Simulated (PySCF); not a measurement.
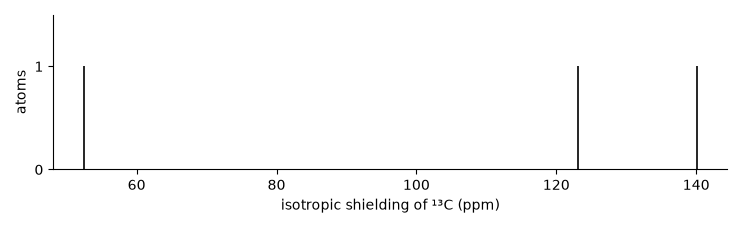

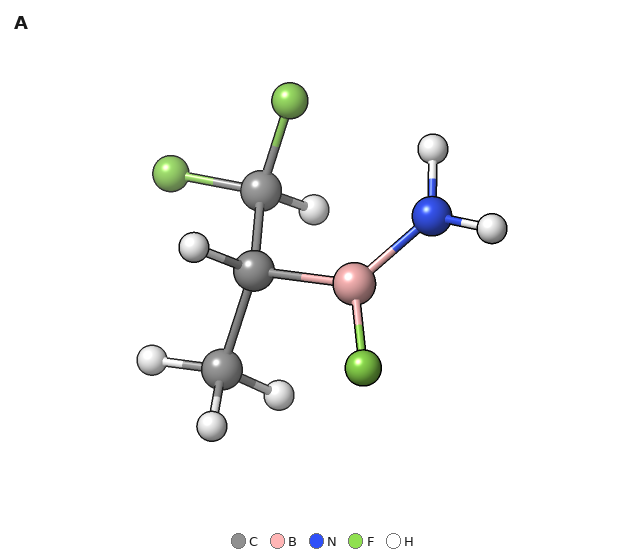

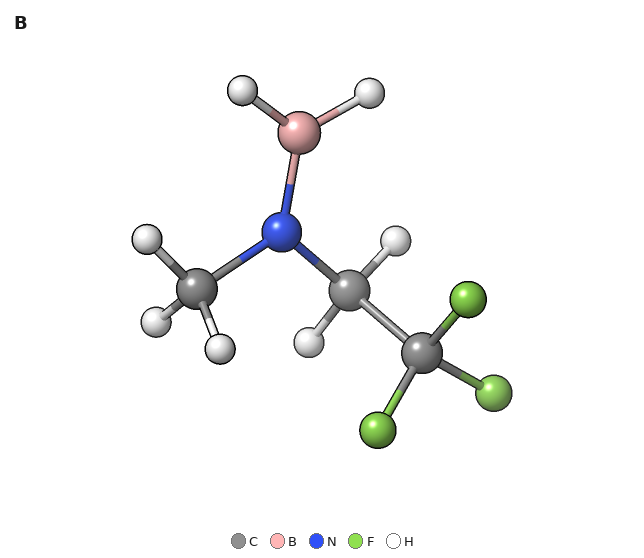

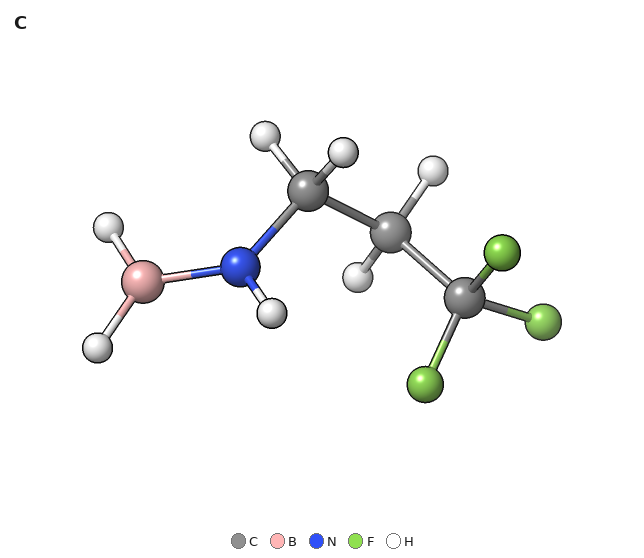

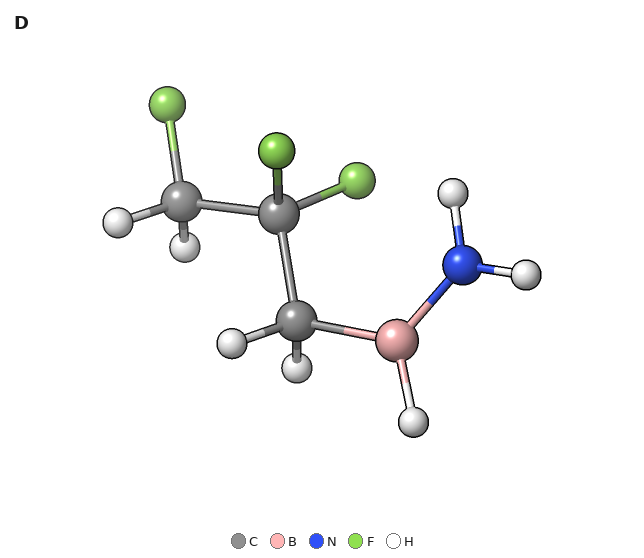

The sticks are computed shieldings of one of the molecules, for one fixed geometry (GFN2-xTB) with near-equal lines merged to their mean. Low shielding means a high chemical shift. Method: GIAO PBE0/pcSseg-1 NMR shielding, non-relativistic, gas phase (PySCF 2.14.0).

Match the spectrum to a structure.

B, `BN(C)CC(F)(F)F`. Its 3 C atoms give lines at 52.4, 123.1, 140.1 ppm.

The geometry is semi-empirical. Around B such bond lengths and angles can be off by a tenth of an ångström or more and by several degrees, and values that hang on the shape move with them.

Time and hardware: 4 timed runs behind this (PBE0/pcSseg-1 NMR shielding; inputs of 15 atoms) needed 14 to 15 s of wall time each, on one thread of AMD EPYC 9R45. The hosts were shared, so the times are rough.
